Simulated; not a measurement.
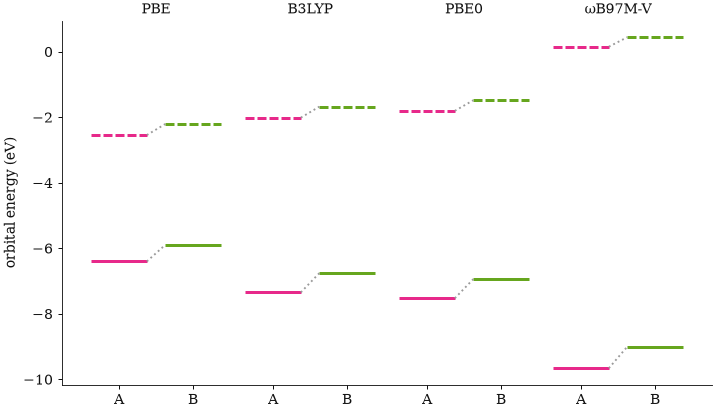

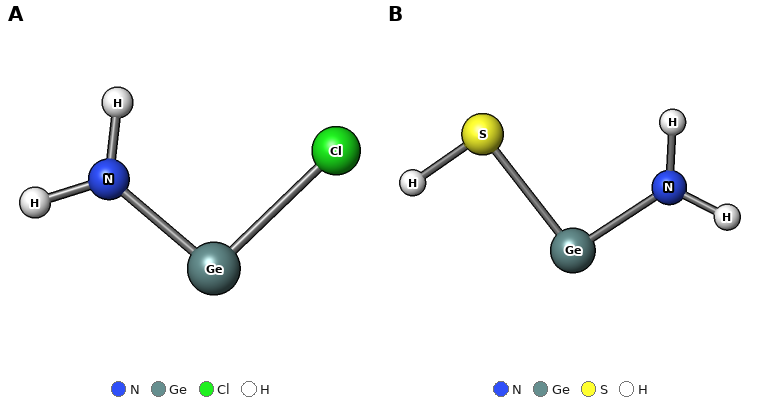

One change: A, GeNH₂Cl (SMILES [NH2][Ge][Cl]), becomes B, GeNH₃S (SMILES [NH2][Ge][SH]). Cl on Ge is replaced by SH. HOMO (solid) and LUMO (dashed) computed in def2-TZVPP at PBE0-D4/def2-TZVP geometries, both minima by their frequencies, gas phase. Empty levels above zero depend strongly on the basis.

Question: What does the change do to HOMO and LUMO?

Answer: PBE: the HOMO rises by 0.51 eV, the LUMO rises by 0.34 eV, and the separation goes from 3.86 to 3.69 eV. B3LYP: the HOMO rises by 0.59 eV, the LUMO rises by 0.34 eV, and the separation goes from 5.33 to 5.08 eV. PBE0: the HOMO rises by 0.58 eV, the LUMO rises by 0.32 eV, and the separation goes from 5.72 to 5.46 eV. ωB97M-V: the HOMO rises by 0.66 eV, the LUMO rises by 0.29 eV, and the separation goes from 9.81 to 9.44 eV.

Question: Do the functionals agree on the effect?

Answer: They agree on the direction for both levels; the HOMO shift lies between 0.51 and 0.66 eV and the LUMO shift between 0.29 and 0.34 eV, while the separations themselves differ by up to 6.0 eV between functionals.
